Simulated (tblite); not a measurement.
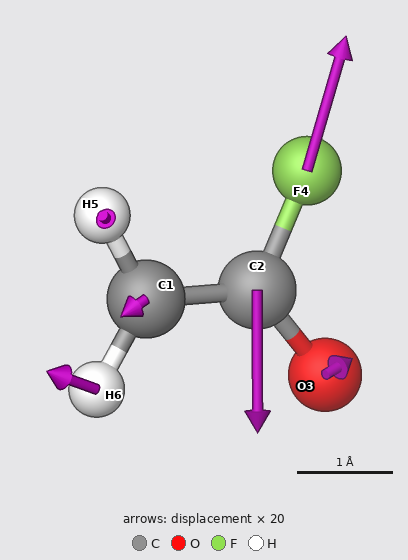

This is a relaxation of C₂H₂FO (charge −1). The starting structure is drawn; purple arrows show the displacements, 20 times their true length. The two geometries are superimposed by the best rigid fit.

The picture is a ball-and-stick view, seen at a tilt.

Computed with GFN2-xTB geometry optimisation, gas phase in tblite. 

> What did the optimiser do to the structure, and how much energy did it gain?

Over 16 geometry steps the energy falls by 4.26 kcal/mol. The largest move after the best rigid fit is that of C2, 0.076 Å. By element the largest moves are C 0.076 Å, F 0.075 Å, H 0.035 Å, O 0.022 Å. Among the contacts that change: C2–F4 1.362 → 1.506 Å, C2–O3 1.270 → 1.223 Å, C1–C2 1.325 → 1.341 Å, C1–H5 1.086 → 1.075 Å. Among the angles between lasting bonds that change: C1–C2–O3 130.5° → 136.6°, C1–C2–F4 114.5° → 110.0°.

Timing: the GFN2-xTB geometry optimisation behind this (6 atoms in its input) took 0.03 s of wall time on one thread of Arm Neoverse V2, with a peak memory of 0.18 GiB. The host was shared with other jobs.
